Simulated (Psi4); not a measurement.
# One shape, several levels: C4H6S (2,3-dihydrothiophene)

Aim: a comparison of 3 runs (M06-L/def2-SVP, PBE0/def2-SVP, TPSS/def2-SVP) of C4H6S (2,3-dihydrothiophene). 

Program for the calculation: Psi4 1.11.

### 1 The molecule

The species is C4H6S (11 atoms), typed as a singlet with charge 0. SMILES: `C1=CSCC1`. The start is not the relaxed shape.

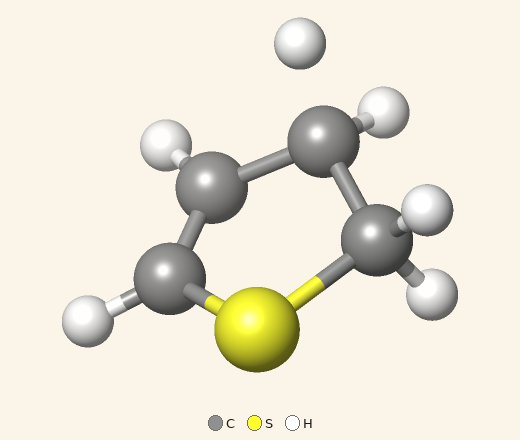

Viewed from a chosen angle; carbon grey, sulfur yellow, hydrogen white.

### 2 The energy at M06-L/def2-SVP (run 1)

c4h6s.xyz

```xyz
11
C4H6S
C      0.198113     1.196332    -0.086345
C      1.184313     0.897132     0.753455
S      1.138313    -0.727368     1.399755
C     -0.560687    -0.938268     0.772855
C     -0.731387     0.054632    -0.375445
H      0.114813     2.153932    -0.585345
H      2.000213     1.547632     1.039555
H     -0.705687    -1.974968     0.471555
H     -1.246787    -0.708768     1.591255
H     -0.374400    -0.543900    -1.622300
H     -1.775087     0.368032    -0.461045
```

run.py

```python
import numpy as np
from ase.calculators.psi4 import Psi4
from ase.io import read

mol = read('c4h6s.xyz')
calc = Psi4(atoms=mol, method='m06-l', basis='def2-SVP', memory='1600MB', num_threads=1, charge=0, multiplicity=1, label='c4h6s')
calc.psi4.set_options({'puream': True, 'e_convergence': 1e-09, 'd_convergence': 1e-08, 'scf_type': 'pk', 'dft_radial_points': 99, 'dft_spherical_points': 590})
mol.calc = calc

print(f'energy: {mol.get_potential_energy():.6f} eV')
```

Command:

```bash
$ python run.py
```

c4h6s.dat:

```text
=> Loading Basis Set <=

    Name: DEF2-SVP
    Role: ORBITAL
    Keyword: BASIS

         ---------------------------------------------------------
                                   SCF
                              RKS Reference
                        1 Threads,   1525 MiB Core
         ---------------------------------------------------------

  ==> Geometry <==

    Molecular point group: c1
    Full point group: C1

    Geometry (in Angstrom), charge = 0, multiplicity = 1:

[... 134 lines left out ...]
                        Total Energy        Delta E     RMS |[F,P]|
[... 6 lines left out ...]
   @RKS iter   5:  -553.90973946387783   -2.10383e-02   2.78069e-04 ADIIS/DIIS
[... 5 lines left out ...]
   @RKS iter  11:  -553.91019240917205   -1.01625e-09   1.53681e-07 DIIS
[... 38 lines left out ...]
    Nuclear Repulsion Energy =            216.8556985794901664
[... 5 lines left out ...]
    Total Energy =                       -553.9101924093195066
[... 9 lines left out ...]
 ------------------------------------------------------------------------------------
     Multipole            Electronic (a.u.)      Nuclear  (a.u.)        Total (a.u.)
 ------------------------------------------------------------------------------------

 L = 1.  Multiply by 2.5417464519 to convert [e a0] to [Debye]
 Dipole X            :          3.7110329           -4.1633224           -0.4522895
 Dipole Y            :         -1.0854093            1.2884008            0.2029914
 Dipole Z            :          3.2033528           -3.3646000           -0.1612472
 Magnitude           :                                                    0.5213175

 ------------------------------------------------------------------------------------

	total time  =         40 seconds =       0.67 minutes
```

On the terminal:

```text
energy: -15072.664068 eV
```

Wall time 41 s (1 thread of Intel Xeon 6975P-C (Granite Rapids), shared host); peak memory 0.75 GiB.

### 3 Energy and forces at PBE0/def2-SVP (run 2)

c4h6s.json

```json
{
 "schema_name": "qcschema_input",
 "schema_version": 1,
 "molecule": {
  "schema_name": "qcschema_molecule",
  "schema_version": 2,
  "symbols": ["C", "C", "S", "C", "C", "H", "H", "H", "H", "H", "H"],
  "geometry": [0.37437931, 2.26073983, -0.1631684, 2.23802722, 1.69533378, 1.4238236, 2.15109981, -1.37452631, 2.64515359, -1.05954487, -1.77306955, 1.46048428, -1.38212112, 0.10323952, -0.70948822, 0.21696513, 4.07034157, -1.10614174, 3.77985476, 2.92460062, 1.96447424, -1.33355516, -3.73214862, 0.8911098, -2.35608597, -1.33937741, 3.00703614, -0.70751346, -1.02782204, -3.06570269, -3.35442828, 0.69547969, -0.87124878],
  "molecular_charge": 0,
  "molecular_multiplicity": 1,
  "fix_symmetry": "c1",
  "fix_com": true,
  "fix_orientation": true
 },
 "driver": "gradient",
 "model": {
  "method": "pbe0",
  "basis": "def2-SVP"
 },
 "keywords": {
  "reference": "rks",
  "puream": true,
  "e_convergence": 1e-09,
  "d_convergence": 1e-08,
  "scf_type": "pk",
  "dft_radial_points": 99,
  "dft_spherical_points": 590,
  "scf_properties": ["DIPOLE", "LOWDIN_CHARGES", "WIBERG_LOWDIN_INDICES"]
 }
}
```

Command:

```bash
$ psi4 --qcschema c4h6s.json -n 1 --memory 1600MB
```

stdout:

```text
Psi4 1.11 release

gradient() will perform analytic gradient computation.

   => Loading Basis Set <=

    Name: DEF2-SVP
    Role: ORBITAL
    Keyword: BASIS

         ---------------------------------------------------------
                                   SCF
                              RKS Reference
                        1 Threads,   1525 MiB Core
         ---------------------------------------------------------

  ==> Geometry <==

    Molecular point group: c1
    Full point group: C1

[... 139 lines left out ...]
                        Total Energy        Delta E     RMS |[F,P]|
[... 7 lines left out ...]
   @RKS iter   6:  -553.60669413171706   -1.54801e-04   2.84770e-05 DIIS
[... 6 lines left out ...]
   @RKS iter  13:  -553.60669915679398   -5.68434e-13   2.42837e-09 DIIS
[... 39 lines left out ...]
    DFT Exchange-Correlation Energy =     -37.2648569349304992
[... 173 lines left out ...]
    Weights Tolerance      =       1.00E-15
[... 1 line left out ...]
  -Total Gradient:
     Atom            X                  Y                   Z
    ------   -----------------  -----------------  -----------------
       1        0.010694110531     0.006144278415     0.010298556485
       2       -0.004331831013     0.005342537604    -0.005611546351
       3       -0.003641631239     0.003327275527    -0.003059363359
[... 7 lines of this table left out ...]
      11        0.004265187516     0.001052489672     0.006519209038

	total time  =          5 seconds =       0.08 minutes

    Psi4 run time: 0:00:26.23
```

Wall time 27 s (1 thread of Intel Xeon 6975P-C (Granite Rapids), shared host); peak memory 0.72 GiB.

### 4 The energy at TPSS/def2-SVP (run 3)

job.json

```json
{
  "schema_name": "qcschema_input",
  "schema_version": 1,
  "molecule": {
    "schema_name": "qcschema_molecule",
    "schema_version": 2,
    "symbols": ["C", "C", "S", "C", "C", "H", "H", "H", "H", "H", "H"],
    "geometry": [0.37437931, 2.26073983, -0.1631684, 2.23802722, 1.69533378, 1.4238236, 2.15109981, -1.37452631, 2.64515359, -1.05954487, -1.77306955, 1.46048428, -1.38212112, 0.10323952, -0.70948822, 0.21696513, 4.07034157, -1.10614174, 3.77985476, 2.92460062, 1.96447424, -1.33355516, -3.73214862, 0.8911098, -2.35608597, -1.33937741, 3.00703614, -0.70751346, -1.02782204, -3.06570269, -3.35442828, 0.69547969, -0.87124878],
    "molecular_charge": 0,
    "molecular_multiplicity": 1,
    "fix_symmetry": "c1",
    "fix_com": true,
    "fix_orientation": true
  },
  "driver": "energy",
  "model": {
    "method": "tpss",
    "basis": "def2-SVP"
  },
  "keywords": {
    "puream": true,
    "e_convergence": 1e-09,
    "d_convergence": 1e-08,
    "scf_type": "pk",
    "dft_radial_points": 99,
    "dft_spherical_points": 590,
    "scf_properties": ["WIBERG_LOWDIN_INDICES", "MULLIKEN_CHARGES", "QUADRUPOLE"]
  }
}
```

Command:

```bash
$ psi4 --qcschema job.json -n 1 --memory 1600MB
```

stdout:

```text
Psi4 1.11 release

   => Loading Basis Set <=

    Name: DEF2-SVP
    Role: ORBITAL
    Keyword: BASIS

         ---------------------------------------------------------
                                   SCF
                              RKS Reference
                        1 Threads,   1525 MiB Core
         ---------------------------------------------------------

  ==> Geometry <==

    Molecular point group: c1
    Full point group: C1

    Geometry (in Bohr), charge = 0, multiplicity = 1:

[... 86 lines left out ...]
    Weights Tolerance      =       1.00E-15
[... 54 lines left out ...]
   @RKS iter   5:  -553.99100479819197   -3.87140e-02   3.47479e-04 DIIS/ADIIS
[... 6 lines left out ...]
   @RKS iter  12:  -553.99175219859421   -1.64960e-10   2.49965e-08 DIIS
[... 39 lines left out ...]
    Two-Electron Energy =                 467.6391214063449979
[... 20 lines left out ...]
 Dipole Z            :        -55.3365309           55.2118920           -0.1246390
[... 54 lines left out ...]
  Atomic Valences:

 #  #
 Irrep: 1
      1:    4.303397878203273
      2:    4.351247586697204
      3:    2.770206584297631
      4:    4.289944207832971
      5:    4.257730918906988
      6:    1.091933974053304
      7:    1.094057055135193
      8:    1.102506434886300
      9:    1.101609438614847
     10:    1.035380874371669
     11:    1.097233307138268

	total time  =         47 seconds =       0.78 minutes

    Psi4 run time: 0:00:46.82
```

The result, in JSON:

```text
{
 "driver": "energy",
 "model": {
  "method": "tpss",
  "basis": "def2-SVP"
 },
 "success": true,
 "return_result": -553.9917521985989,
 "properties": {
  "calcinfo_nbasis": 104,
  "calcinfo_nmo": 104,
  "calcinfo_nalpha": 23,
  "calcinfo_nbeta": 23,
  "calcinfo_natom": 11,
  "nuclear_repulsion_energy": 216.8556988391882,
  "return_energy": -553.9917521985989,
  "scf_one_electron_energy": -1188.8733537892736,
  "scf_two_electron_energy": 467.639121406345,
  "scf_xc_energy": -49.61321865485857,
  "scf_dipole_moment": [-0.4400502275427485, 0.21571402170812615, -0.1246389635724654],
  "scf_total_energy": -553.9917521985989,
  "scf_iterations": 13
 }
}
```

Run time: 48 s. Hardware: 1 thread of Intel Xeon 6975P-C (Granite Rapids), shared host; peak memory 0.74 GiB.

### 5 Overview of the runs

```tsv
run	level	task	energy (Eh)	dipole moment (D)	HOMO energy (eV)	LUMO energy (eV)	wall time
1	M06-L/def2-SVP	energy	-553.910192	1.33	-4.97	-0.74	41 s
2	PBE0/def2-SVP	gradient	-553.606699	1.32	-5.82	0.03	27 s
3	TPSS/def2-SVP	energy	-553.991752	1.29	-4.83	-0.76	48 s
```

### 6 Outcome

| quantity | value |
| --- | --- |
| run 3: total energy | -553.99175 Eh |
| run 3: dipole moment | 1.29 D |
| run 3: HOMO energy | -4.83 eV |
| run 3: LUMO energy | -0.76 eV |
| run 3: HOMO–LUMO gap | 4.07 eV |

What this shows: The dipole moment runs from 1.29 D (TPSS/def2-SVP) to 1.33 D (M06-L/def2-SVP). The HOMO–LUMO gap runs from 4.07 eV (TPSS/def2-SVP) to 5.85 eV (PBE0/def2-SVP). Totals of different functionals can't be ranked against each other. All runs together took 1.9 min, the longest 48 s.
